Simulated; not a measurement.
# CdGeAs2 (II-IV-V2 ordering on wurtzite lattice): Wannier inputs, tried as typed

Aim: run 2 Wannier inputs for CdGeAs2 (II-IV-V2 ordering on wurtzite lattice) as typed, and read from each log whether it ends well.

Program: an electronic-structure code. Level of theory: plane waves, PAW; the settings change from run to run, as each input shows. These are calculated values, not measurements.

### Step 1. Starting point

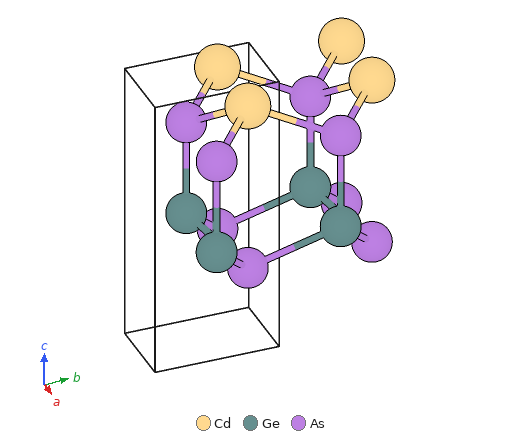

Start, viewed slightly off an axis; cadmium orange, germanium teal, arsenic purple. 2×2×1 cells are drawn.

Structure file:

```cif
data_structure
_symmetry_space_group_name_H-M 'P 1'
_symmetry_Int_Tables_number 1
_cell_length_a 4.1537
_cell_length_b 4.1537
_cell_length_c 6.9299
_cell_angle_alpha 90.000
_cell_angle_beta 90.000
_cell_angle_gamma 120.000
_cell_volume 103.55
loop_
_atom_site_label
_atom_site_type_symbol
_atom_site_fract_x
_atom_site_fract_y
_atom_site_fract_z
_atom_site_occupancy
Cd1 Cd 0.33333 0.66667 0.98963 1
Ge1 Ge 0.66667 0.33333 0.51959 1
As1 As 0.33333 0.66667 0.37880 1
As2 As 0.66667 0.33333 0.86198 1
```

Cell and atoms come from an earlier r2SCAN relaxation.

### Step 2. Run 1

The input, input.yaml:

```yaml
crystal:
  lattice:
    - [4.1537123693, 0.0, 0.0]
    - [-2.0768561846, 3.5972204318, 0.0]
    - [0.0, 0.0, 6.9298984556]
  atoms:
    - { symbol: Cd, position: [0.3333333333, 0.6666666667, -0.0103728816] }
    - { symbol: Ge, position: [0.6666666667, 0.3333333333, 0.5195865581] }
    - { symbol: As, position: [0.3333333333, 0.6666666667, 0.378801328] }
    - { symbol: As, position: [0.6666666667, 0.3333333333, 0.8619849956] }
kpoints:
  mp_grid: { grid: [6, 6, 4] }
  band_path:
    path:
      - [[0.0, 0.0, 0.0], [0.5, 1.27208736146e-17, -5.03976916302e-18], [0.3333333333333, 0.3333333333333, -3.35984610868e-18], [0.0, 0.0, 0.0], [-4.741257744887e-35, 1.798524281581e-35, 0.5], [0.5, 1.317440383194e-17, 0.5], [0.3333333333333, 0.3333333333333, 0.5], [-4.741257744887e-35, 1.798524281581e-35, 0.5]]
      - [[0.5, 1.317440383194e-17, 0.5], [0.5, 1.27208736146e-17, -5.03976916302e-18]]
      - [[0.3333333333333, 0.3333333333333, 0.5], [0.3333333333333, 0.3333333333333, -3.35984610868e-18]]
    npoints: 10
hamiltonian:
  xc: pbe
scf:
  occupations: { method: fermi_dirac, width: 0.02 }
  n_extra_bands: 14
output:
  forces: false
  stress: false
  eigenvalues: true
  wannier:
    kmesh: [6, 6, 4]
    projections:
      - { species: Cd, l: d, shell: 4 }
      - { species: As, l: p, shell: 4 }
      - { species: Ge, l: p, shell: 4 }
    minimise: true
    write_hr: true
    conv_tol: 1.0e-08
    max_iter: 1000
    disentanglement: { window: [0.91, 12.91], frozen_window: [-3.09, 16.91] }
```

The run is started by

```
$ dft run input.yaml --threads 4 --pin off --max-ram 3686MiB --backend cpu --events-out ev --progress --plain --runs-dir out
```

Output:

```text
Error: invalid value for `output.wannier.disentanglement.frozen_window`: [-3.09, 16.91] eV must nest inside the outer window [0.91, 12.91] eV
```

Wall time 0.07 s (4 threads of Arm Neoverse N1, shared host); peak memory 0.085 GiB.

What is wrong: Refused before any calculation. The frozen window reaches beyond the outer window. Fix: keep the frozen window inside the outer one.

### Step 3. Run 2

Edit input.yaml of step 2 so:

```diff
@@ -36,3 +36,7 @@
     conv_tol: 1.0e-08
-    max_iter: 1000
-    disentanglement: { window: [0.91, 12.91], frozen_window: [-3.09, 16.91] }
+    max_iter: 5
+    disentanglement: { window: [-1.09, 17.91], frozen_window: [2.91, 9.91] }
+  write_density: true
+  write_potential: true
+  elf: true
+  volumetric_format: npy
```

The run is started by

```
$ dft run input.yaml --threads 4 --pin off --max-ram 3686MiB --backend cpu --events-out ev --progress --plain --runs-dir out
```

Output:

```text
Warning: RAYON_NUM_THREADS=4 ignored (pool sized by the plan → 4); use --threads N
scf.n_extra_bands = 14 over 32 filled bands (N_el = 64.0): the run solves 46 bands
Engine: dft, aarch64-unknown-linux-gnu
Pseudopotentials: kind: paw
Pseudopotential: Cd, paw, valence charge 20, recommended cutoff 420 eV (normal), Cd.paw
Pseudopotential: Ge, paw, valence charge 14, recommended cutoff 420 eV (normal), Ge.paw
Pseudopotential: As, paw, valence charge 15, recommended cutoff 420 eV (normal), As.paw
Functional definition: PBE
  parameter kappa = 0.804
  parameter beta = 0.06672455060314922
  exchange = pbe_x(kappa = kappa, mu = beta*pi^2/3)
  correlation = pbe_c(beta = beta)
Crystal: 4 atoms, lattice volume = 103.545 Å³
Basis set: ecut = 420 eV, 1997 PW (Γ)
Bands: 46, of which v1, the nominal top of the filled ones, is band 32 counted from 1 (31 counted from 0)
Symmetry: 6 space group operations
Space group: P3m1 (ITA 156), of the structure as read, at distance tolerance 4.7e-5 Å
k-points: 24 of 144 (time reversal used)
Non-local potential: Cd, projectors of the file, l = 0: 3, l = 1: 2, l = 2: 2, l = 3: 1
Non-local potential: Ge, projectors of the file, l = 0: 2, l = 1: 2, l = 2: 3, l = 3: 1
Non-local potential: As, projectors of the file, l = 0: 2, l = 1: 2, l = 2: 3, l = 3: 1
PAW form: soft (Blöchl's): semilocal exchange-correlation on the pseudo side does not see the compensation charge
PAW one-centre angular grid: Cd, 590 points (default); XC on 64 Gauss nodes
PAW one-centre angular grid: Ge, 590 points (default); XC on 64 Gauss nodes
PAW one-centre angular grid: As, 590 points (default); XC on 64 Gauss nodes
Initial density: superposition of atomic densities (neutral atoms: chi_scale 0, normalization atom), corrected by the library's trained network
Initial wavefunctions: pseudopotential atomic-orbital guess
Functional: x = pbe(κ = 0.804, μ = 0.2195149727645171), c = pbe(β = 0.06672455060314922)
SCF iter   1: F=—  HF=-22261.583337 eV  |F-HF|=—  |Δ(HF+E_count)|=         —  Δρ=2.34e-3  dr2=2.86e-2  ethr=1.77e-3  ⟨swp⟩=6.0  Hψ=4337  notcnv=0  defer=34
preconditioner: auto → LDOS  [insulator: Δε(μ)=0.117 eV  Ē_g=13.289 eV  σ=0.020 eV  W_gap=0.53  n_scr=34 (ndim 8)  ℏωp=18.6 eV  f_vac=0.129  D(μ)=1.77/eV (n_scr^D=8)  ε∞_Penn≈3.0  β→1.0]
SCF iter   2: F=—  HF=-22261.578558 eV  |F-HF|=—  |Δ(HF+E_count)|=   4.78e-3  Δρ=1.07e-3  dr2=2.37e-3  ethr=4.47e-5  ⟨swp⟩=2.5  Hψ=1497  notcnv=0  defer=187
SCF iter   3: F=—  HF=-22261.578352 eV  |F-HF|=—  |Δ(HF+E_count)|=   2.07e-4  Δρ=5.83e-4  dr2=9.82e-4  ethr=3.70e-6  ⟨swp⟩=2.0  Hψ=1738  notcnv=0  defer=187
SCF iter   4: F=—  HF=-22261.578184 eV  |F-HF|=—  |Δ(HF+E_count)|=   1.68e-4  Δρ=1.92e-4  dr2=1.14e-4  ethr=1.53e-6  ⟨swp⟩=2.0  Hψ=997  notcnv=0  defer=187
SCF iter   5: F=—  HF=-22261.578176 eV  |F-HF|=—  |Δ(HF+E_count)|=   7.67e-6  Δρ=4.92e-5  dr2=6.87e-6  ethr=1.79e-7  ⟨swp⟩=2.4  Hψ=1212  notcnv=0  defer=187
SCF iter   6: F=—  HF=-22261.578173 eV  |F-HF|=—  |Δ(HF+E_count)|=   3.56e-6  Δρ=2.55e-5  dr2=1.20e-6  ethr=1.07e-8  ⟨swp⟩=2.0  Hψ=1588  notcnv=0  defer=187
SCF iter   7: F=-22261.578173 eV  HF=-22261.578173 eV  |F-HF|=1.71e-8  |Δ(HF+E_count)|=   5.25e-8  Δρ=7.61e-6  dr2=6.46e-8  ethr=1.56e-10  ⟨swp⟩=8.0  Hψ=4722  notcnv=0
SCF 1 converged in 7 iterations: F = -22261.578173 eV  dr2 = 6.46e-8
NSCF: frozen V_eff on 93 k-points
NSCF: frozen V_eff on 26 k-points
the Wannier pass solved 26 of the 144 points of its mesh, and has the states at the others by symmetry: states obtained by the crystal's operations at points that were solved too leave a residual of 2.84e-13 eV (read by the count's bands and the next), within 5.56e-6 eV
NSCF: frozen V_eff on 26 k-points
the Wannier pass solved 26 of the 144 points of its mesh, and has the states at the others by symmetry: states obtained by the crystal's operations at points that were solved too leave a residual of 3.89e-13 eV (read by the count's bands and the next), within 5.56e-6 eV
SCF converged after 7 iterations
Free energy (F): -22261.578173 eV
Harris-Foulkes:  -22261.578173 eV  (|F-HF|=1.71e-8)
Internal energy: -22261.575133 eV  (E = F + TS)
E sigma→0 (E₀):  -22261.576653 eV
Entropy (-TS):   -0.003039 eV (-0.760 meV/atom)
Fermi energy:    8.497291 eV
--- Per-component energies (eV) ---
  E_band       = -1179.122001
  E_kinetic    = 820.956491
  E_local      = -10231.552477  (includes V_loc(G=0)·N_el)
  E_nonlocal   = -891.131023
  E_hartree    = 4975.954321
  E_xc         = -410.281184
  E_vxc        = -444.097850  (∫ρ·V_xc dr)
  E_paw        = -9771.415099  (= ΣΔE_a)
  E_vpaw       = -385.202472  (= ΣTr[D̂ρ^β])
  E_aug_tail   = 0.000349  (compensation charges beyond the density's cutoff)
  E_ewald      = -6754.106511
  E_smearing   = -0.003039  (= −TS)
  E_closure    = 0.000000  (closes the sum)
  Σ components = -22261.578173   (vs F -22261.578173, Δ=0.00e0)
--- Band table (eV; the first three rows and the last of 24) ---
  k-point 0: bands = ["-93.9761", "-55.0406", "-55.0306", "-55.0306", "-27.5998", "-27.5998", "-27.5363", "-27.5363", "-27.5188", "-26.6560", "-26.6205", "-26.6205", "-26.5466", "-26.5466", "-16.7766", "-16.7766", "-16.7539", "-16.7386", "-16.7386", "-4.5052", "-2.7294", "-0.2068", "-0.2068", "0.1241", "0.1241", "0.1404", "1.3213", "6.4452", "6.4452", "6.6761", "7.7672", "8.9079", "8.9079", "10.0072", "10.8046", "10.8046", "12.2330", "14.8076", "14.8076", "15.1187", "16.0546", "16.0546", "16.1686", "17.4382", "18.0560", "18.0560"]
  k-point 1: bands = ["-93.9761", "-55.0406", "-55.0307", "-55.0307", "-27.5998", "-27.5998", "-27.5363", "-27.5363", "-27.5188", "-26.6560", "-26.6205", "-26.6205", "-26.5466", "-26.5466", "-16.7766", "-16.7766", "-16.7539", "-16.7386", "-16.7386", "-4.4507", "-2.8389", "-0.2071", "-0.2071", "-0.1426", "0.1235", "0.1235", "2.0417", "5.7804", "6.4928", "6.4928", "7.7612", "8.7539", "8.7539", "10.8963", "10.9393", "10.9393", "12.0384", "14.5043", "14.5043", "15.0826", "15.7569", "16.5004", "16.5004", "17.9876", "18.4118", "18.7549"]
  k-point 2: bands = ["-93.9761", "-55.0406", "-55.0306", "-55.0306", "-27.5998", "-27.5998", "-27.5362", "-27.5362", "-27.5188", "-26.6560", "-26.6205", "-26.6205", "-26.5466", "-26.5466", "-16.7766", "-16.7766", "-16.7539", "-16.7386", "-16.7386", "-4.3891", "-2.9554", "-0.3047", "-0.2072", "-0.2072", "0.1229", "0.1229", "2.8877", "4.7870", "6.5445", "6.5445", "7.7616", "8.6092", "8.6092", "11.0651", "11.0651", "11.3450", "12.6646", "13.9720", "14.2575", "14.2575", "15.9008", "17.1856", "17.1856", "17.5799", "18.9395", "18.9395"]
  k-point 23: bands = ["-93.9761", "-55.0406", "-55.0310", "-55.0309", "-27.5994", "-27.5993", "-27.5364", "-27.5364", "-27.5183", "-26.6557", "-26.6208", "-26.6205", "-26.5465", "-26.5463", "-16.7775", "-16.7729", "-16.7505", "-16.7404", "-16.7402", "-2.8727", "-2.5992", "-0.4802", "-0.0970", "0.0741", "0.1018", "0.1502", "1.0763", "3.6752", "3.9809", "5.7751", "5.8019", "7.0842", "9.6549", "10.5076", "11.9773", "12.8575", "13.4084", "13.7322", "15.1839", "15.5971", "17.0125", "17.0796", "19.3446", "19.3524", "20.2056", "20.5239"]
Wannier search: line search 1 of at most 5: gauge-dependent spread (as the search counts it) 12.3041690 Å², largest recent change 6.8e0 Å² and fall left 1.3e0 Å² against conv_tol 1.0e-8 Å², 0 stops escaped
Error: MLWF gauge products (tight-binding model / AHC scan) refused: spread minimisation did not converge (5 line searches; its last line searches changed the spread by 6.8e0 Å² at most; in the .spreads.toml file omega_d_ang2 is 3.087e-1 of an omega_total_ang2 of 3.440e1) — output.wannier.max_iter raises the budget of line searches: a rerun under a larger one that converges, or whose omega_d_ang2 + omega_od_ang2 ends lower by much more than its last changes, shows that the search was still descending; failing that, if its last changes of the spread are small and the .spreads.toml file's omega_d_ang2 is a small part of its omega_total_ang2, the search rests on a plateau: set output.wannier.conv_tol a little above those changes (a looser conv_tol leaves a stop farther from its stationary point); if not, a looser conv_tol would pass a gauge far from the minimum: give the search better projections (output.wannier.projections); and output.wannier.stability_check: false runs the plain line search, which can converge where this search ran out of line searches, and checks no stop that it reaches
```

It took 34 s on 4 threads of Arm Neoverse N1, shared host; peak memory 0.69 GiB.

The run did not converge. The last message names the cause.

### Step 4. How the runs ended

```tsv
run	settings	ended	fault	time
1	PBE, 14 functions, 6×6×4, window 0.91 to 12.91 eV, frozen -3.09 to 16.91 eV	refused	the frozen window reaches beyond the outer window	0.07 s
2	PBE, 14 functions, 6×6×4, window -1.09 to 17.91 eV, frozen 2.91 to 9.91 eV	not converged	see the message	34 s
```

In words: 1 refused, 1 not converged. No run passed without a fault or warning, so no result is quoted.
